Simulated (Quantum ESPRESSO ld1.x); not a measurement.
## Bk: atomic calculation

- system: atomic berkelium (Bk) in the configuration [Rn] 5f9 7s2 (open shells shared over both j by 2j + 1).
- method: Dirac Kohn-Sham, PBEsol, spin-unpolarised, spherical densities, point nucleus (Quantum ESPRESSO ld1.x 7.5)

### Input
```
 &input
    atom='Bk',
    iswitch=1,
    rel=2,
    dft='PBESOL',
    config='[Rn] 5f9 7s2',
    rel_dist='average',
    lsmall=.true.,
    prefix='ld1',
    max_out_wfc=37,
    file_charge='ld1.rho',
 /
```

### Output
```
     Program LD1 v.7.5 starts

 classical turning point too close to mesh           7           0          -1
 classical turning point too close to mesh           5           3           3
 classical turning point too close to mesh           5           3          -4
     --------------------------- All-electron run ----------------------------

     dirac relativistic calculation

     atomic number is 97.00
     dft =PBESOL   lsd =0 sic =0 latt =0  beta=0.20 tr2=1.0E-14
     Exchange-correlation= PBESOL
                           (   1   4  10   8   0   0   0)
     mesh =2149 r(mesh) = 100.41273 a.u. xmin = -8.00 dx = 0.00800
     1 Ry =  13.60569312 eV, c = 137.03599908

     n l j   nl                  e(Ry)          e(Ha)          e(eV)
     Spin orbit split results
     1 0 0.5 1S 1( 2.00)     -9699.5044     -4849.7522   -131968.4807
     2 0 0.5 2S 1( 2.00)     -1848.6617      -924.3308    -25152.3237
     2 1 0.5 2P 1( 2.00)     -1784.8585      -892.4292    -24284.2365
     2 1 1.5 2P 1( 4.00)     -1417.3659      -708.6830    -19284.2461
     3 0 0.5 3S 1( 2.00)      -474.3616      -237.1808     -6454.0180
     3 1 0.5 3P 1( 2.00)      -445.4997      -222.7499     -6061.3325
     3 1 1.5 3P 1( 4.00)      -359.6383      -179.8192     -4893.1287
     4 0 0.5 4S 1( 2.00)      -124.4456       -62.2228     -1693.1686
     4 1 0.5 4P 1( 2.00)      -111.2732       -55.6366     -1513.9486
     4 1 1.5 4P 1( 4.00)       -88.2860       -44.1430     -1201.1921
     3 2 1.5 3D 1( 4.00)      -315.1866      -157.5933     -4288.3325
     3 2 2.5 3D 1( 6.00)      -298.3365      -149.1682     -4059.0744
     5 0 0.5 5S 1( 2.00)       -28.2033       -14.1017      -383.7255
     5 1 0.5 5P 1( 2.00)       -22.8921       -11.4460      -311.4627
     5 1 1.5 5P 1( 4.00)       -17.0972        -8.5486      -232.6196
     4 2 1.5 4D 1( 4.00)       -67.7107       -33.8554      -921.2515
     4 2 2.5 4D 1( 6.00)       -63.5710       -31.7855      -864.9272
     6 0 0.5 6S 1( 2.00)        -3.9861        -1.9931       -54.2340
     5 2 1.5 5D 1( 4.00)        -9.3907        -4.6953      -127.7663
     5 2 2.5 5D 1( 6.00)        -8.5299        -4.2649      -116.0546
     4 3 2.5 4F 1( 6.00)       -36.4606       -18.2303      -496.0718
     4 3 3.5 4F 1( 8.00)       -35.3342       -17.6671      -480.7462
     6 1 0.5 6P 1( 2.00)        -2.4370        -1.2185       -33.1568
     6 1 1.5 6P 1( 4.00)        -1.5445        -0.7723       -21.0147
     5 3 2.5 5F 1( 3.86)        -0.3171        -0.1585        -4.3139
     5 3 3.5 5F 1( 5.14)        -0.2103        -0.1051        -2.8606
     7 0 0.5 7S 1( 2.00)        -0.2930        -0.1465        -3.9868
     Averaged results
     1 0     1S 1( 2.00)     -9699.5044     -4849.7522   -131968.4807
     2 0     2S 1( 2.00)     -1848.6617      -924.3308    -25152.3237
     2 1     2P 1( 6.00)     -1539.8635      -769.9317    -20950.9096
     3 0     3S 1( 2.00)      -474.3616      -237.1808     -6454.0180
     3 1     3P 1( 6.00)      -388.2588      -194.1294     -5282.5300
     4 0     4S 1( 2.00)      -124.4456       -62.2228     -1693.1686
     4 1     4P 1( 6.00)       -95.9484       -47.9742     -1305.4442
     3 2     3D 1(10.00)      -305.0765      -152.5383     -4150.7776
     5 0     5S 1( 2.00)       -28.2033       -14.1017      -383.7255
     5 1     5P 1( 6.00)       -19.0288        -9.5144      -258.9006
     4 2     4D 1(10.00)       -65.2269       -32.6134      -887.4569
     6 0     6S 1( 2.00)        -3.9861        -1.9931       -54.2340
     5 2     5D 1(10.00)        -8.8742        -4.4371      -120.7393
     4 3     4F 1(14.00)       -35.8169       -17.9085      -487.3143
     6 1     6P 1( 6.00)        -1.8420        -0.9210       -25.0621
     5 3     5F 1( 9.00)        -0.2560        -0.1280        -3.4835
     7 0     7S 1( 2.00)        -0.2930        -0.1465        -3.9868

     final scf error:  5.2E-15 reached in  29 iterations

     Etot =  -64442.896081 Ry,  -32221.448040 Ha, -876790.268032 eV

     Ekin =   81719.774218 Ry,   40859.887109 Ha, 1111854.170086 eV
     Encl = -168969.686175 Ry,  -84484.843087 Ha,-2298949.697180 eV
     Eh   =   23849.996302 Ry,   11924.998151 Ha,  324495.730671 eV
     Exc  =   -1042.980426 Ry,    -521.490213 Ha,  -14190.471609 eV

     normalization and overlap integrals

     s(1S/1S) =  1.000000  <r> =   0.0126  <r2> =    0.0002  r(max) =   0.0074
     s(1S/2S) = -0.000000
     s(1S/3S) = -0.000000
     s(1S/4S) =  0.000000
     s(1S/5S) = -0.000000
     s(1S/6S) = -0.000000
     s(1S/7S) = -0.000000
     s(2S/2S) =  1.000000  <r> =   0.0519  <r2> =    0.0033  r(max) =   0.0446
     s(2S/3S) = -0.000000
     s(2S/4S) = -0.000000
     s(2S/5S) =  0.000000
     s(2S/6S) =  0.000000
     s(2S/7S) = -0.000000
     s(2P/2P) =  1.000000  <r> =   0.0418  <r2> =    0.0022  r(max) =   0.0321
     s(2P/3P) =  0.000000
     s(2P/4P) =  0.000000
     s(2P/5P) =  0.000000
     s(2P/6P) =  0.000000
     s(2P/2P) =  1.000000  <r> =   0.0527  <r2> =    0.0034  r(max) =   0.0411
     s(2P/3P) =  0.000000
     s(2P/4P) =  0.000000
     s(2P/5P) =  0.000000
     s(2P/6P) =  0.000000
     s(3S/3S) =  1.000000  <r> =   0.1356  <r2> =    0.0212  r(max) =   0.1261
     s(3S/4S) =  0.000000
     s(3S/5S) =  0.000000
     s(3S/6S) =  0.000000
     s(3S/7S) =  0.000000
     s(3P/3P) =  1.000000  <r> =   0.1271  <r2> =    0.0190  r(max) =   0.1164
     s(3P/4P) =  0.000000
     s(3P/5P) =  0.000000
     s(3P/6P) =  0.000000
     s(3P/3P) =  1.000000  <r> =   0.1467  <r2> =    0.0250  r(max) =   0.1355
     s(3P/4P) =  0.000000
     s(3P/5P) =  0.000000
     s(3P/6P) =  0.000000
     s(4S/4S) =  1.000000  <r> =   0.2934  <r2> =    0.0974  r(max) =   0.2806
     s(4S/5S) =  0.000000
     s(4S/6S) =  0.000000
     s(4S/7S) =  0.000000
     s(4P/4P) =  1.000000  <r> =   0.2909  <r2> =    0.0965  r(max) =   0.2762
     s(4P/5P) =  0.000000
     s(4P/6P) =  0.000000
     s(4P/4P) =  1.000000  <r> =   0.3289  <r2> =    0.1229  r(max) =   0.3114
     s(4P/5P) =  0.000000
     s(4P/6P) =  0.000000
     s(3D/3D) =  1.000000  <r> =   0.1261  <r2> =    0.0187  r(max) =   0.1041
     s(3D/4D) =  0.000000
     s(3D/5D) =  0.000000
     s(3D/3D) =  1.000000  <r> =   0.1318  <r2> =    0.0202  r(max) =   0.1092
     s(3D/4D) =  0.000000
     s(3D/5D) =  0.000000
     s(5S/5S) =  1.000000  <r> =   0.6012  <r2> =    0.4044  r(max) =   0.5765
     s(5S/6S) =  0.000000
     s(5S/7S) =  0.000000
     s(5P/5P) =  1.000000  <r> =   0.6217  <r2> =    0.4343  r(max) =   0.5905
     s(5P/6P) =  0.000000
     s(5P/5P) =  1.000000  <r> =   0.7023  <r2> =    0.5538  r(max) =   0.6605
     s(5P/6P) =  0.000000
     s(4D/4D) =  1.000000  <r> =   0.3235  <r2> =    0.1205  r(max) =   0.2992
     s(4D/5D) =  0.000000
     s(4D/4D) =  1.000000  <r> =   0.3345  <r2> =    0.1287  r(max) =   0.3089
     s(4D/5D) = -0.000000
     s(6S/6S) =  1.000000  <r> =   1.3308  <r2> =    1.9815  r(max) =   1.2132
     s(6S/7S) =  0.000000
     s(5D/5D) =  1.000000  <r> =   0.7742  <r2> =    0.6810  r(max) =   0.7042
     s(5D/5D) =  1.000000  <r> =   0.8022  <r2> =    0.7312  r(max) =   0.7271
     s(4F/4F) =  1.000000  <r> =   0.3190  <r2> =    0.1186  r(max) =   0.2611
     s(4F/5F) =  0.000000
     s(4F/4F) =  1.000000  <r> =   0.3243  <r2> =    0.1224  r(max) =   0.2632
     s(4F/5F) = -0.000000
     s(6P/6P) =  1.000000  <r> =   1.4909  <r2> =    2.5071  r(max) =   1.3143
     s(6P/6P) =  1.000000  <r> =   1.7691  <r2> =    3.5453  r(max) =   1.5300
     s(5F/5F) =  1.000000  <r> =   1.2270  <r2> =    1.9075  r(max) =   0.8881
     s(5F/5F) =  1.000000  <r> =   1.2848  <r2> =    2.1322  r(max) =   0.9096
     s(7S/7S) =  1.000000  <r> =   3.9586  <r2> =   17.8246  r(max) =   3.3244

     ------------------------ End of All-electron run ------------------------
```

### Orbitals

```csv
orbital,occupation,energy (eV),⟨r⟩ (bohr),outer maximum (bohr)
1s,2,−131968.5,0.01257,0.00740
2s,2,−25152.3,0.05194,0.0446
2p1/2,2,−24284.2,0.04176,0.0321
2p3/2,4,−19284.2,0.05271,0.0411
3s,2,−6454.0,0.1356,0.126
3p1/2,2,−6061.3,0.1271,0.116
3p3/2,4,−4893.1,0.1467,0.136
3d3/2,4,−4288.3,0.1261,0.104
3d5/2,6,−4059.1,0.1318,0.109
4s,2,−1693.2,0.2934,0.281
4p1/2,2,−1513.9,0.2909,0.276
4p3/2,4,−1201.2,0.3289,0.311
4d3/2,4,−921.251,0.3235,0.299
4d5/2,6,−864.927,0.3345,0.309
4f5/2,6,−496.072,0.3190,0.261
4f7/2,8,−480.746,0.3243,0.263
5s,2,−383.726,0.6012,0.577
5p1/2,2,−311.463,0.6217,0.591
5p3/2,4,−232.620,0.7023,0.660
5d3/2,4,−127.766,0.7742,0.704
5d5/2,6,−116.055,0.8022,0.727
6s,2,−54.234,1.331,1.21
6p1/2,2,−33.157,1.491,1.31
6p3/2,4,−21.015,1.769,1.53
5f5/2,3.857,−4.314,1.227,0.888
7s,2,−3.987,3.959,3.32
5f7/2,5.143,−2.861,1.285,0.910
```

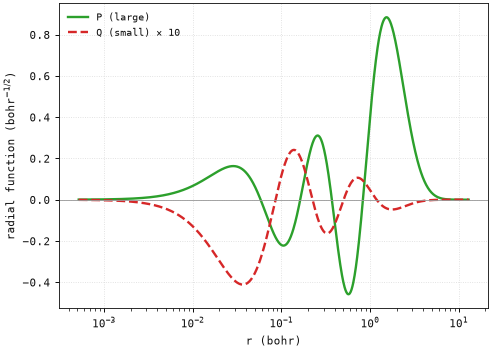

*The large and small radial components of the 6p3/2 spinor.*

The spinor has κ = −2: the large component has l = 1 and 4 radial nodes (r = 0.0583, 0.163, 0.371 and 0.831 bohr), the small one has l = 2. The small component carries 0.020 % of the norm; ⟨r⟩ = 1.77 bohr and the eigenvalue is −21.0 eV.

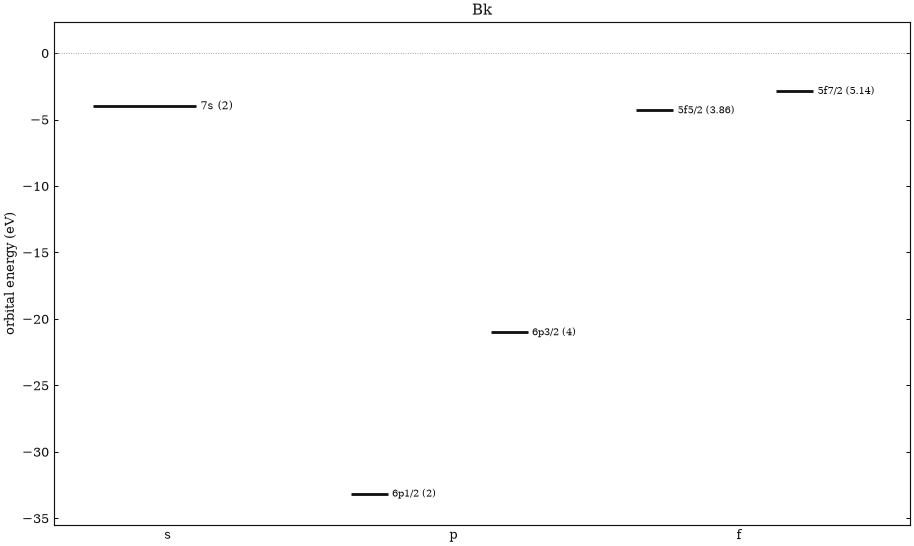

*The outer levels are drawn (occupations in brackets, the lower j at the left of each column).*

The highest occupied level is 5f7/2 at −2.86 eV. From the top down the occupied levels run 5f7/2 (−2.86 eV), 7s (−3.99 eV), 5f5/2 (−4.31 eV), 6p3/2 (−21.0 eV), 6p1/2 (−33.2 eV). Spin-orbit splittings: 5f 1.45 eV, 6p 12.1 eV.

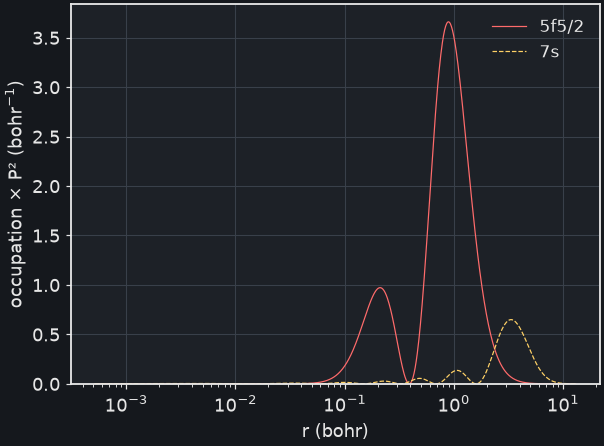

*The radial probability densities P² (large components) of 5f5/2 and 7s, each times its occupation.*

5f5/2: outer maximum at 0.888 bohr, ⟨r⟩ = 1.23 bohr, 1 node, eigenvalue −4.31 eV; 7s: outer maximum at 3.32 bohr, ⟨r⟩ = 3.96 bohr, 6 nodes, eigenvalue −3.99 eV.

### Summary

```tsv
quantity	value
outcome	converged
total energy	−32221.4480 hartree
kinetic energy	40859.8871 hartree
electron–nucleus energy	−84484.8431 hartree
Hartree energy	11924.9982 hartree
exchange–correlation energy	−521.490213 hartree
radius at density 0.001 e/bohr³	5.11 bohr
SCF iterations	29
hardware	1 CPU thread, shared host
wall time	1.5 s
```
